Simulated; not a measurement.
# Which axis? Three views of CsH

CsH (space group P6₃/mmc, No. 194), a = 5.214 Å and c = 6.235 Å. The picture shows the structure after relaxing cell and atoms with PBEsol.

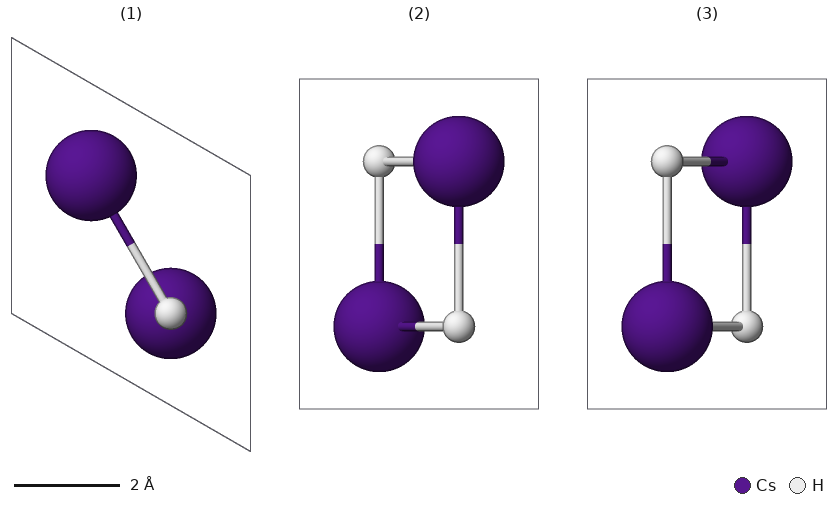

**Which panel looks down c?** Panel (1). Down c the outline of a hexagonal cell is a rhombus with angles of 60° and 120°, 5.21 Å on a side. The other two show rectangles of 4.52 by 6.24 Å, since a and b make an angle of 120° and so one of them is seen foreshortened.

Atoms that lie behind one another merge in such a view: the 4 balls drawn show at 4 places down a, 4 places down b and 2 places down c.

The structure was constructed for the calculation and doesn't come from an experiment.

The run (cell relaxation, PBEsol, CsH, 4 atoms, k-mesh 6×6×4, cutoff 420 eV) took 22 s on 4 threads of Arm Neoverse V1, shared host.
